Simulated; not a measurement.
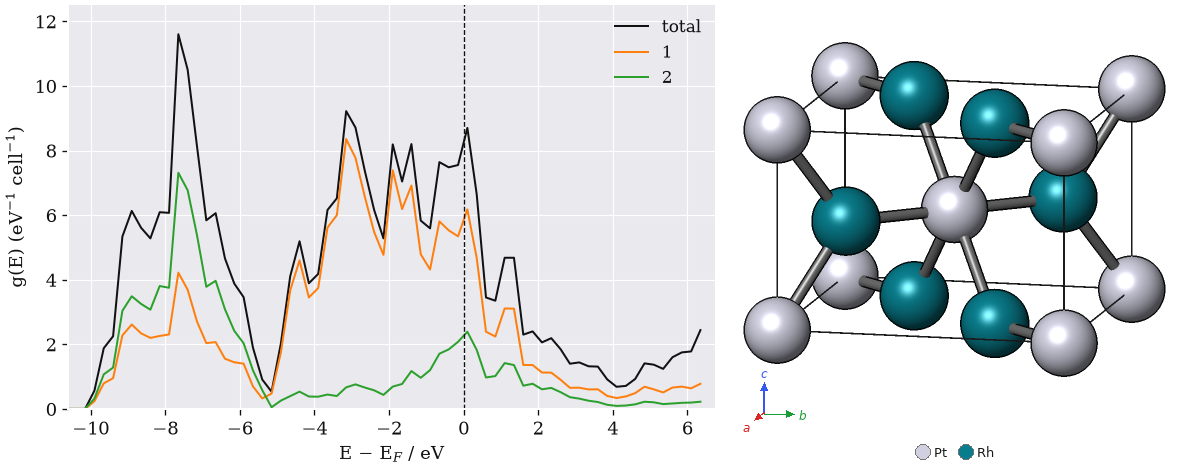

Density of states, beside the structure. Energies are counted from the Fermi level. The partial curves are projected on Löwdin-orthogonalised atomic shells.

System: PtRh$_{2}$, space group Pnnm (No. 58), 6 atoms in the cell.

DFT with r2SCAN, PAW plane waves, no spin polarisation, 7×7×10 k mesh, 500 eV cutoff.

### Assign each number in the legend. The candidates: Pt, Rh.

1 is Rh; 2 is Pt.

### Metal or insulator, and how many states lie at the Fermi level?

It is a metal. The density of states at the Fermi level is about 8.1 per eV and cell (mean within 0.25 eV), or 1.4 per atom.

The structure was built from a prototype or by substitution, so it need not be a known phase. The atoms aren't at rest in this cell (largest force 1.4 eV/Å), so the relaxed material can differ. The cell is at 118 GPa in this functional. Spin-orbit coupling is left out, which matters for Pt. The run has no spin polarisation, and a density of states this high at the Fermi level may favour a magnetic state.

The run behind this (6 atoms in its input) took 3.6 min of wall time on one thread (processor not recorded). The program was a development build.
